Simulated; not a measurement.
Nudged elastic band of Si62As (part 1 of 4)

System: Si62As (defect cell, 63 atoms in the cell).
Method: DFT PBE, scalar-relativistic, plane waves, PAW, PAW set soft_1, spin-polarised.

It belongs to a series of runs on one base structure; here: band between the two ends.

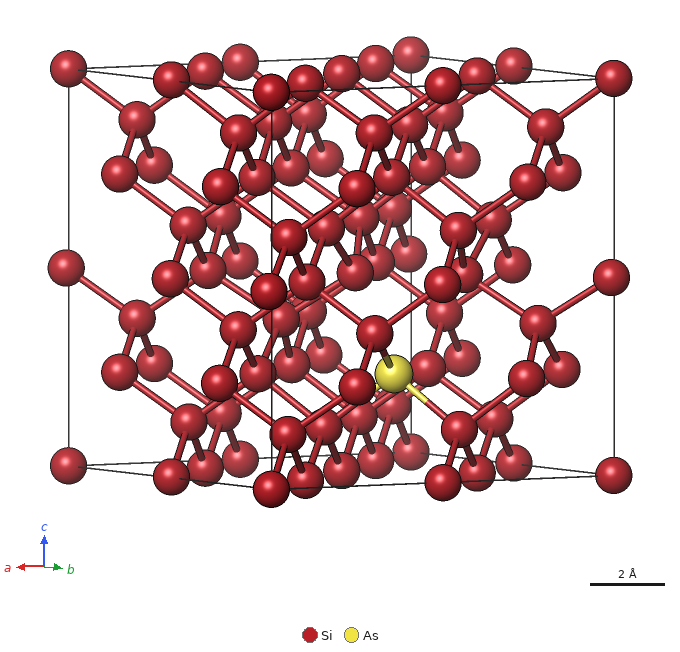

*The starting structure (ball-and-stick view of the cell of the calculation, seen at an oblique angle). An atom can appear more than once, as a periodic image.*

Near neighbours in the periodic cell (some may lie outside the picture): Si has 4 Si at 2.33 to 2.45 Å; Si has 1 As at 2.42 to 2.43 Å and 3 Si at 2.34 to 2.36 Å; Si has 3 Si at 2.33 to 2.45 Å; As has 3 Si at 2.42 to 2.43 Å.

### Input
```yaml
crystal:
  lattice:
    - [10.86, 0.0, 0.0]
    - [0.0, 10.86, 0.0]
    - [0.0, 0.0, 10.86]
  atoms:
    - { symbol: Si, position: [0.50241388, 0.00508393, -0.00016746] }
    - { symbol: Si, position: [0.62613919, 0.12915995, 0.12710069] }
    - { symbol: Si, position: [0.75091456, 0.25157645, 0.0006834] }
    - { symbol: Si, position: [0.87261924, 0.37687346, 0.12837917] }
    - { symbol: Si, position: [0.75023462, 0.00010868, 0.24925548] }
    - { symbol: Si, position: [0.87457545, 0.12475679, 0.37488782] }
    - { symbol: Si, position: [0.00160336, 0.00101874, 0.00049897] }
    - { symbol: Si, position: [0.12663008, 0.12266705, 0.12845036] }
    - { symbol: Si, position: [0.2504394, 0.24714879, 0.00208474] }
    - { symbol: Si, position: [0.37531071, 0.3764807, 0.12477685] }
    - { symbol: Si, position: [0.50067297, 0.50225383, 0.00058901] }
    - { symbol: Si, position: [0.62731359, 0.62929894, 0.12252983] }
    - { symbol: Si, position: [0.7548554, 0.75244667, -8.495e-05] }
    - { symbol: Si, position: [0.87917897, 0.87621909, 0.12685251] }
    - { symbol: Si, position: [0.252969, -0.00431088, 0.25297565] }
    - { symbol: Si, position: [0.37528645, 0.12567416, 0.3755886] }
    - { symbol: Si, position: [0.49944601, 0.25394372, 0.25269953] }
    - { symbol: Si, position: [0.61061741, 0.38955201, 0.37957141] }
    - { symbol: Si, position: [0.74569114, 0.50309513, 0.25310109] }
    - { symbol: Si, position: [0.87583721, 0.62532607, 0.37561491] }
    - { symbol: Si, position: [0.49989072, -0.00140186, 0.49862895] }
    - { symbol: Si, position: [0.62470817, 0.12548612, 0.62333406] }
    - { symbol: Si, position: [0.74464172, 0.25498861, 0.49874063] }
    - { symbol: Si, position: [0.87368947, 0.37509694, 0.62434376] }
    - { symbol: Si, position: [0.75124118, 0.00111377, 0.74898753] }
    - { symbol: Si, position: [0.87537623, 0.12547023, 0.87525985] }
    - { symbol: Si, position: [-0.00293638, 0.50076287, 0.00201956] }
    - { symbol: Si, position: [0.12644801, 0.62524438, 0.12492815] }
    - { symbol: Si, position: [0.25214978, 0.7505825, 0.00055648] }
    - { symbol: Si, position: [0.37921934, 0.87752423, 0.12217047] }
    - { symbol: Si, position: [-0.00067601, 0.24951775, 0.25084999] }
    - { symbol: Si, position: [0.12458334, 0.37449908, 0.37635288] }
    - { symbol: Si, position: [0.24639695, 0.49630776, 0.2485065], spin: 0.15 }
    - { symbol: As, position: [0.48830618, 0.73891579, 0.25761888] }
    - { symbol: Si, position: [0.62446343, 0.87440173, 0.37173075] }
    - { symbol: Si, position: [0.00486819, -0.00513073, 0.49864375] }
    - { symbol: Si, position: [0.12501279, 0.12365709, 0.6245034] }
    - { symbol: Si, position: [0.24999003, 0.24990027, 0.50114822] }
    - { symbol: Si, position: [0.37164184, 0.37868515, 0.62573213] }
    - { symbol: Si, position: [0.47302547, 0.52240606, 0.4993186] }
    - { symbol: Si, position: [0.61952893, 0.62738072, 0.62296372] }
    - { symbol: Si, position: [0.74848089, 0.74963885, 0.49863583] }
    - { symbol: Si, position: [0.87551604, 0.87466199, 0.62306723] }
    - { symbol: Si, position: [0.24976467, -0.00333264, 0.74749097] }
    - { symbol: Si, position: [0.37505712, 0.1248043, 0.87160376] }
    - { symbol: Si, position: [0.49991702, 0.25145941, 0.74814166] }
    - { symbol: Si, position: [0.62451878, 0.37545489, 0.87529625] }
    - { symbol: Si, position: [0.74665351, 0.49967077, 0.74740743] }
    - { symbol: Si, position: [0.87460779, 0.62503191, 0.87151629] }
    - { symbol: Si, position: [0.00391561, 0.74962831, 0.25266768] }
    - { symbol: Si, position: [0.13956337, 0.86065202, 0.37968559] }
    - { symbol: Si, position: [0.00011521, 0.50003415, 0.50118499] }
    - { symbol: Si, position: [0.12891429, 0.62162177, 0.62583002] }
    - { symbol: Si, position: [0.27255566, 0.72331294, 0.49953311] }
    - { symbol: Si, position: [0.37764371, 0.86966447, 0.62290327] }
    - { symbol: Si, position: [-0.00056431, 0.24954328, 0.75011653] }
    - { symbol: Si, position: [0.12201292, 0.37214309, 0.88063443] }
    - { symbol: Si, position: [0.24676335, 0.49662641, 0.75666829] }
    - { symbol: Si, position: [0.37532661, 0.62531165, 0.8750138] }
    - { symbol: Si, position: [0.50299698, 0.75297874, 0.75445106] }
    - { symbol: Si, position: [0.62851951, 0.87859286, 0.8776763] }
    - { symbol: Si, position: [0.0013935, 0.7499661, 0.74804637] }
    - { symbol: Si, position: [0.12544707, 0.87450819, 0.87518085] }
magnetization:
  spin_polarized: true
basis:
  ecutwfc: 420.0
kpoints:
  mp_grid: { grid: [1, 1, 1] }
hamiltonian:
  xc: pbe
  pseudopotentials: { kind: paw, paw: { folder: soft_1 } }
scf:
  occupations: { method: gaussian, width: 0.02 }
  lower_state_search: "off"
neb:
  images: 5
  f_tol: 0.05
  initial_path: idpp
  max_iterations: 41
  spring: { min: 2.0, max: 10.0 }
  final_atoms:
    - { symbol: Si, position: [0.50080754, -0.00057704, 0.00057704] }
    - { symbol: Si, position: [0.62535463, 0.12572658, 0.12464537] }
    - { symbol: Si, position: [0.74993872, 0.25093621, 6.128e-05] }
    - { symbol: Si, position: [0.87372129, 0.37686659, 0.12543009] }
    - { symbol: Si, position: [0.74942296, -0.00057704, 0.24919246] }
    - { symbol: Si, position: [0.87518905, 0.12518905, 0.37453099] }
    - { symbol: Si, position: [0.00093621, -6.128e-05, 6.128e-05] }
    - { symbol: Si, position: [0.12686659, 0.12372129, 0.12543009] }
    - { symbol: Si, position: [0.25073198, 0.24992195, 0.00120299] }
    - { symbol: Si, position: [0.37511384, 0.37610924, 0.1272977] }
    - { symbol: Si, position: [0.49944358, 0.50357451, 0.0042545] }
    - { symbol: Si, position: [0.62259177, 0.63298067, 0.12740823] }
    - { symbol: Si, position: [0.74942296, 0.75080754, 0.00057704] }
    - { symbol: Si, position: [0.87572658, 0.87535463, 0.12464537] }
    - { symbol: Si, position: [0.25357451, -0.0042545, 0.25055642] }
    - { symbol: Si, position: [0.37491301, 0.12411904, 0.37508699] }
    - { symbol: Si, position: [0.49970345, 0.24923873, 0.25029655] }
    - { symbol: Si, position: [0.6227023, 0.37610924, 0.37488616] }
    - { symbol: Si, position: [0.7457455, 0.50357451, 0.25055642] }
    - { symbol: Si, position: [0.87411904, 0.62491301, 0.37508699] }
    - { symbol: Si, position: [0.49944358, -0.0042545, 0.49642549] }
    - { symbol: Si, position: [0.62456991, 0.12372129, 0.62313341] }
    - { symbol: Si, position: [0.74879701, 0.24992195, 0.49926802] }
    - { symbol: Si, position: [0.87380919, 0.37449726, 0.62550274] }
    - { symbol: Si, position: [0.74993872, -6.128e-05, 0.74906379] }
    - { symbol: Si, position: [0.87523755, 0.12523755, 0.87476245] }
    - { symbol: Si, position: [-7.805e-05, 0.50073198, 0.00120299] }
    - { symbol: Si, position: [0.12610924, 0.62511384, 0.1272977] }
    - { symbol: Si, position: [0.25357451, 0.74944358, 0.0042545] }
    - { symbol: Si, position: [0.38298067, 0.87259177, 0.12740823] }
    - { symbol: Si, position: [1.943e-05, 0.25001943, 0.25021229] }
    - { symbol: Si, position: [0.12452592, 0.37452592, 0.37666796] }
    - { symbol: Si, position: [0.24991512, 0.49991512, 0.25361168] }
    - { symbol: As, position: [0.38880179, 0.63880179, 0.36119821] }
    - { symbol: Si, position: [0.62259177, 0.87259177, 0.36701933] }
    - { symbol: Si, position: [-7.805e-05, -0.00120299, 0.49926802] }
    - { symbol: Si, position: [0.12449726, 0.12380919, 0.62550274] }
    - { symbol: Si, position: [0.24924013, 0.24840973, 0.50075987] }
    - { symbol: Si, position: [0.37333204, 0.37452592, 0.62547408] }
    - { symbol: Si, position: [0.49638832, 0.49991512, 0.50008488] }
    - { symbol: Si, position: [0.6227023, 0.62511384, 0.62389076] }
    - { symbol: Si, position: [0.7457455, 0.74944358, 0.49642549] }
    - { symbol: Si, position: [0.87372129, 0.87456991, 0.62313341] }
    - { symbol: Si, position: [0.25073198, -0.00120299, 0.75007805] }
    - { symbol: Si, position: [0.37546901, 0.12518905, 0.87481095] }
    - { symbol: Si, position: [0.49978771, 0.25001943, 0.74998057] }
    - { symbol: Si, position: [0.62456991, 0.37686659, 0.87627871] }
    - { symbol: Si, position: [0.74879701, 0.50073198, 0.75007805] }
    - { symbol: Si, position: [0.87518905, 0.62546901, 0.87481095] }
    - { symbol: Si, position: [-0.00076127, 0.74970345, 0.25029655] }
    - { symbol: Si, position: [0.12610924, 0.8727023, 0.37488616] }
    - { symbol: Si, position: [-0.00159027, 0.49924013, 0.50075987] }
    - { symbol: Si, position: [0.12452592, 0.62333204, 0.62547408] }
    - { symbol: Si, position: [0.24991512, 0.74638832, 0.50008488] }
    - { symbol: Si, position: [0.37511384, 0.8727023, 0.62389076] }
    - { symbol: Si, position: [-0.00026241, 0.24973759, 0.75026241] }
    - { symbol: Si, position: [0.12449726, 0.37449726, 0.87619081] }
    - { symbol: Si, position: [0.24924013, 0.49924013, 0.75159027] }
    - { symbol: Si, position: [0.37491301, 0.62491301, 0.87588096] }
    - { symbol: Si, position: [0.49970345, 0.74970345, 0.75076127] }
    - { symbol: Si, position: [0.62535463, 0.87535463, 0.87427342] }
    - { symbol: Si, position: [1.943e-05, 0.74978771, 0.74998057] }
    - { symbol: Si, position: [0.12686659, 0.87456991, 0.87627871] }
  order_check: true
```

Machine: 4 threads of Arm Neoverse V1, 24 GiB of memory available, shared host.

Launched with:
```bash
dft run input.yaml --threads 4 --pin off --max-ram 10240MiB --backend cpu --events-out ev --progress --plain --runs-dir out
```

### Log
```
Warning: neb: disabling space-group detection — the band's intermediate images generally break the endpoint symmetry, so no spatial operation reduces the k-mesh or symmetrises the density, except that a semilocal band can use its path's symmetry ahead of convergence; time reversal is kept, so that k and −k are solved as one point where they differ and the mesh holds both, and exact exchange and, on two spinor components, a DFT+U term hold to it where the run has them: on two components no moment then forms, and a state that bears one, which a typed moment (crystal.atoms[].spin; refused beside efield: under a hybrid functional) reaches, can lie lower, under hf by electronvolts; crystal.symmetry.detect: false (a key that needs symmetry detection or time reversal refuses this as the deck is read) with time_reversal: false beside it drops time reversal too
Engine: dft, aarch64-unknown-linux-gnu
Pseudopotentials: kind: paw
Pseudopotential: Si, paw, valence charge 4, recommended cutoff 420 eV (normal), [file]
Pseudopotential: As, paw, valence charge 15, recommended cutoff 420 eV (normal), [file]
Functional definition: PBE
  parameter kappa = 0.804
  parameter beta = 0.06672455060314922
  exchange = pbe_x(kappa = kappa, mu = beta*pi^2/3)
  correlation = pbe_c(beta = beta)
parallel-image band execution: 4 concurrent image workers
NEB image 0
Crystal: 63 atoms, lattice volume = 1280.824 Å³
Basis set: ecut = 420 eV, 25173 PW (Γ), exchange–correlation on 150×150×150 points (8 copies of the dense FFT grid, shifted against one another)
Bands: 195, of which v1, the nominal top of the filled ones, is band 132 counted from 1 (131 counted from 0)
Symmetry: 1 space group operations
k-points: 1
Non-local potential: Si, projectors of the file, l = 0: 2, l = 1: 2, l = 2: 1
Non-local potential: As, projectors of the file, l = 0: 2, l = 1: 2, l = 2: 3, l = 3: 1
PAW form: soft (Blöchl's): semilocal exchange-correlation on the pseudo side does not see the compensation charge
PAW one-centre angular grid: Si, 110 points (default); XC on 64 Gauss nodes
PAW one-centre angular grid: As, 590 points (default); XC on 64 Gauss nodes
Initial density: superposition of atomic densities (chi_scale 0.1, normalization cell)
Starting moments: Σ|m| = 0.15 μB on 1 of 63 sites
Initial wavefunctions: pseudopotential atomic-orbital guess
Functional: x = pbe(κ = 0.804, μ = 0.2195149727645171), c = pbe(β = 0.06672455060314922)
SCF iter   1: F=—  HF=-44273.655173 eV  |F-HF|=—  |Δ(HF+E_count)|=         —  Δρ=2.37e-2 (↑2.37e-2 ↓2.37e-2)  dr2=2.73e1  dr2_m=9.51e-3  M=0.779 μB ∫|m|=0.787 μB  β_m=1.00  ethr=3.10e-3  ⟨swp⟩=7.0  Hψ=2028  notcnv=0  defer=52
preconditioner: auto → Resta (q_TF=auto, 2.096 Å⁻¹)  ε∞=5.2  [insulator: Δε(μ)=0.035 eV  Ē_g=8.025 eV  σ=0.020 eV  W_gap=0.78  n_scr=202 (ndim 8)  ℏωp=16.5 eV  f_vac=0.000  D(μ)=26.67/eV (n_scr^D=170)  ε∞_Penn≈5.2]
spin=Collinear: Resta preconditioning applied to the charge; magnetization (m = ρ↑ − ρ↓) channel mixes plain (no charge-response kernel on spin).
SCF iter   2: F=—  HF=-44270.847217 eV  |F-HF|=—  |Δ(HF+E_count)|=    2.81e0  Δρ=1.77e-2 (↑1.77e-2 ↓1.77e-2)  dr2=1.53e1  dr2_m=5.02e-3  M=1.000 μB ∫|m|=1.084 μB  β_m=1.00  ethr=3.10e-3  ⟨swp⟩=1.0  Hψ=450  notcnv=0  defer=58
SCF iter   3: F=—  HF=-44267.365635 eV  |F-HF|=—  |Δ(HF+E_count)|=    3.48e0  Δρ=2.15e-3 (↑2.15e-3 ↓2.09e-3)  dr2=5.97e-1  dr2_m=5.16e-4  M=1.000 μB ∫|m|=1.171 μB  β_m=1.00  ethr=3.10e-3  ⟨swp⟩=3.0  Hψ=480  notcnv=0  defer=58
SCF iter   4: F=—  HF=-44267.392413 eV  |F-HF|=—  |Δ(HF+E_count)|=   2.68e-2  Δρ=1.25e-3 (↑1.25e-3 ↓1.24e-3)  dr2=1.06e-1  dr2_m=1.20e-4  M=1.000 μB ∫|m|=1.203 μB  β_m=1.00  ethr=2.27e-4  ⟨swp⟩=3.0  Hψ=489  notcnv=0  defer=112
SCF iter   5: F=—  HF=-44267.441179 eV  |F-HF|=—  |Δ(HF+E_count)|=   4.88e-2  Δρ=9.78e-4 (↑9.78e-4 ↓9.61e-4)  dr2=4.16e-2  dr2_m=2.11e-5  M=1.000 μB ∫|m|=1.220 μB  β_m=1.00  ethr=4.01e-5  ⟨swp⟩=2.5  Hψ=454  notcnv=0  defer=112
SCF iter   6: F=—  HF=-44267.492131 eV  |F-HF|=—  |Δ(HF+E_count)|=   5.10e-2  Δρ=1.99e-4 (↑1.99e-4 ↓1.92e-4)  dr2=4.48e-3  dr2_m=8.19e-6  M=1.000 μB ∫|m|=1.223 μB  β_m=0.30  ethr=1.58e-5  ⟨swp⟩=2.0  Hψ=546  notcnv=0  defer=112
Mixer restart at iter 6: flushing history
spin-set hold released at iteration 6 (site moments contracting): the magnetisation degrees of freedom join the quasi-Newton model from the next iteration; the mixer history was flushed
SCF iter   7: F=—  HF=-44267.492886 eV  |F-HF|=—  |Δ(HF+E_count)|=   7.55e-4  Δρ=1.51e-4 (↑1.51e-4 ↓1.49e-4)  dr2=2.15e-3  dr2_m=4.05e-6  M=1.000 μB ∫|m|=1.224 μB  β_m=0.65  ethr=1.70e-6  ⟨swp⟩=1.0  Hψ=278  notcnv=0  defer=112
SCF iter   8: F=—  HF=-44267.494884 eV  |F-HF|=—  |Δ(HF+E_count)|=   2.00e-3  Δρ=4.82e-5 (↑4.82e-5 ↓4.58e-5)  dr2=2.13e-4  dr2_m=5.76e-7  M=1.000 μB ∫|m|=1.224 μB  β_m=0.74  ethr=8.19e-7  ⟨swp⟩=2.0  Hψ=531  notcnv=0  defer=112
SCF iter   9: F=—  HF=-44267.495188 eV  |F-HF|=—  |Δ(HF+E_count)|=   3.04e-4  Δρ=1.67e-5 (↑1.66e-5 ↓1.67e-5)  dr2=2.53e-5  dr2_m=5.48e-8  M=1.000 μB ∫|m|=1.224 μB  β_m=0.84  ethr=8.09e-8  ⟨swp⟩=2.0  Hψ=541  notcnv=0  defer=112
SCF iter  10: F=—  HF=-44267.494635 eV  |F-HF|=—  |Δ(HF+E_count)|=   5.53e-4  Δρ=2.88e-6 (↑2.83e-6 ↓2.88e-6)  dr2=1.49e-6  dr2_m=6.91e-9  M=1.000 μB ∫|m|=1.224 μB  β_m=0.82  ethr=9.64e-9  ⟨swp⟩=2.0  Hψ=653  notcnv=0  defer=112
iter 11 did not close the SCF: its close was put off for a magnetic moment that had not settled (scf_convergence_deferred on its scf_iter line)
SCF iter  11: F=-44267.494635 eV  HF=-44267.494635 eV  |F-HF|=5.68e-8  |Δ(HF+E_count)|=   4.05e-7  Δρ=8.61e-7 (↑8.61e-7 ↓6.97e-7)  dr2=6.39e-8  dr2_m=2.27e-9  M=1.000 μB ∫|m|=1.224 μB  β_m=0.80  ethr=3.80e-11  ⟨swp⟩=3.5  Hψ=1262  notcnv=0
iter 12 did not close the SCF: its close was put off for a magnetic moment that had not settled (scf_convergence_deferred on its scf_iter line)
SCF iter  12: F=-44267.494635 eV  HF=-44267.494635 eV  |F-HF|=1.77e-9  |Δ(HF+E_count)|=   4.90e-9  Δρ=3.52e-7 (↑2.92e-7 ↓3.52e-7)  dr2=4.41e-9  dr2_m=6.55e-10  M=1.000 μB ∫|m|=1.224 μB  β_m=0.79  ethr=2.43e-11  ⟨swp⟩=2.0  Hψ=982  notcnv=0
SCF iter  13: F=-44267.494635 eV  HF=-44267.494635 eV  |F-HF|=4.22e-10  |Δ(HF+E_count)|=   1.94e-9  Δρ=1.56e-7 (↑1.56e-7 ↓1.56e-7)  dr2=7.73e-10  dr2_m=2.00e-10  M=1.000 μB ∫|m|=1.224 μB  ethr=1.68e-12  ⟨swp⟩=1.0  Hψ=940  notcnv=0
SCF 1 converged in 13 iterations: F = -44267.494635 eV  dr2 = 7.73e-10
  greatest PAW one-centre occupation: 0.999 electrons in one spin orbital (limit 2), on the As atom at site 33 (counted from 0), in its partial waves of l = 2
NSCF: frozen V_eff on 1 k-points
NEB image 6
```

Cost: the PBE path search behind this (63 atoms in its input) took 21 min on 4 threads of Arm Neoverse V1. The machine was shared, so the time is rough. The program was a development build.
